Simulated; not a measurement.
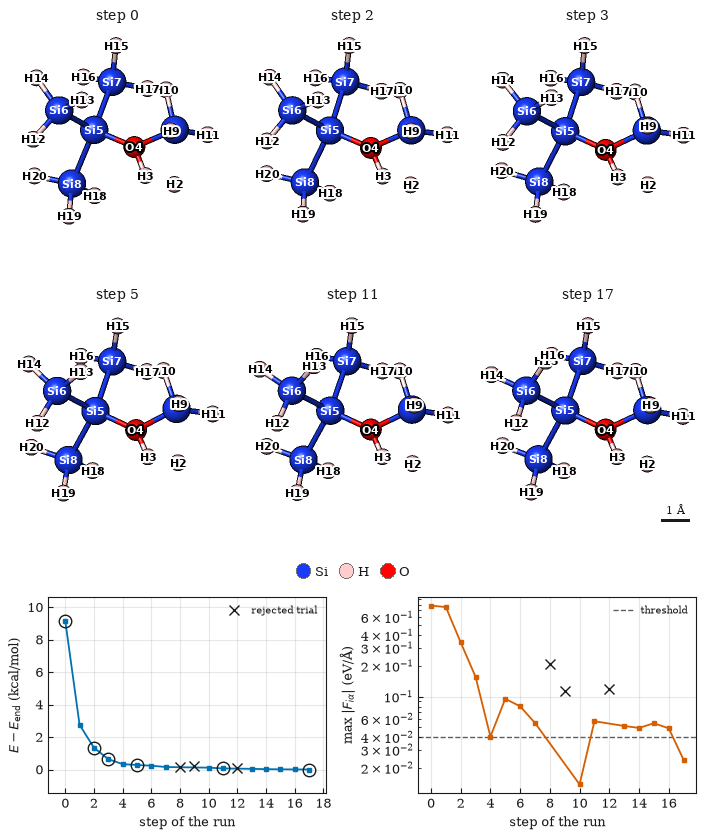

Frames of a constrained relaxation of Si$_{5}$H$_{14}$O, marked on the history of the run. Style: ball-and-stick. Shown at a tilt.

The reaction that was planned forms Si1–O4, H2–H3 and breaks Si1–H2, H3–O4 (atoms numbered from 1 in input order).

All numbers below come from an electronic-structure code, RKS PBE0-D4/def2-SVP.

The input:
```yaml
crystal:
  periodic: [false, false, false]
  atoms:
    - {symbol: Si, position_ang: [-2.406300, -0.911000, -0.274300]}
    - {symbol: H, position_ang: [-1.989100, -1.496100, -2.101000]}
    - {symbol: H, position_ang: [-0.907500, -1.039400, -1.627800]}
    - {symbol: O, position_ang: [-0.695500, -0.594600, -0.611700]}
    - {symbol: Si, position_ang: [0.605600, 0.228600, 0.110900]}
    - {symbol: Si, position_ang: [0.065300, 2.499400, -0.113700]}
    - {symbol: Si, position_ang: [0.704800, -0.540400, 2.320100]}
    - {symbol: Si, position_ang: [2.355700, -0.514900, -1.254700]}
    - {symbol: H, position_ang: [-3.260100, 0.073000, -0.910300]}
    - {symbol: H, position_ang: [-2.353900, -0.372700, 1.117300]}
    - {symbol: H, position_ang: [-2.629600, -2.317700, -0.006700]}
    - {symbol: H, position_ang: [0.660000, 3.103500, -1.314500]}
    - {symbol: H, position_ang: [-1.374800, 2.764300, -0.190500]}
    - {symbol: H, position_ang: [0.583500, 3.263800, 1.027500]}
    - {symbol: H, position_ang: [-0.156900, 0.215400, 3.234800]}
    - {symbol: H, position_ang: [2.076600, -0.384700, 2.821100]}
    - {symbol: H, position_ang: [0.354400, -1.954200, 2.483400]}
    - {symbol: H, position_ang: [2.661700, -1.944300, -1.124300]}
    - {symbol: H, position_ang: [2.131100, -0.291800, -2.689000]}
    - {symbol: H, position_ang: [3.574900, 0.213900, -0.896500]}
basis:
  gaussian: {orbitals: def2-SVP}
hamiltonian: {xc: pbe0, dispersion: d4}
relax: {f_tol: 0.04, max_steps: 150, escape_saddle: false, constraints: [{distance: [0, 3]}, {distance: [1, 2]}, {distance: [0, 1]}, {distance: [2, 3]}]}
```

Run as
```bash
dft run in.yaml --threads 4 --pin off --events-out ev --progress --plain --max-ram 63488MiB --backend cuda --devices 0, --max-vram 37GiB
```

**What happens along the run?**

The energy falls by 9.17 kcal/mol in 14 accepted moves (17 points after the start). The largest force component left free by the constraints goes from 0.78 to 0.024 eV/Å. The line search rejected the trial steps at points 8, 9, 12 of the run, counted from 0. The forces were under the threshold at step 10 (counted from 0), but the run went on from there. H14 moves most after the best rigid fit: 0.89 Å. By element the largest moves are H 0.89 Å, Si 0.20 Å, O 0.17 Å. Among the contacts that change: O4–Si5 1.701 → 1.752 Å, Si1–H11 1.449 → 1.488 Å, Si1–H10 1.493 → 1.524 Å, Si8–H20 1.465 → 1.495 Å. Among the angles between lasting bonds that change: H9–Si1–H11 130.5° → 116.3°, O4–Si1–H11 110.9° → 118.7°, O4–Si1–H9 111.3° → 118.2°. Among other motions, groups turn about Si5–Si6 by about 35°. From step 0 to 2: H atoms move most (0.20 Å), energy −7.83 kcal/mol. From step 2 to 3: H10 moves most (0.20 Å), energy −0.70 kcal/mol. From step 3 to 5: H14 moves most (0.24 Å), energy −0.36 kcal/mol. From step 5 to 11: H13 moves most (0.25 Å), energy −0.21 kcal/mol. From step 11 to 17: H atoms move most (0.23 Å), energy −0.07 kcal/mol.

Cost: the PBE0-D4/def2-SVP run behind this (20 atoms in its input) took 27 s on one NVIDIA H100 GPU, with 4 threads of AMD EPYC 7R13. The host and GPU were shared with other jobs. The program was a development build.
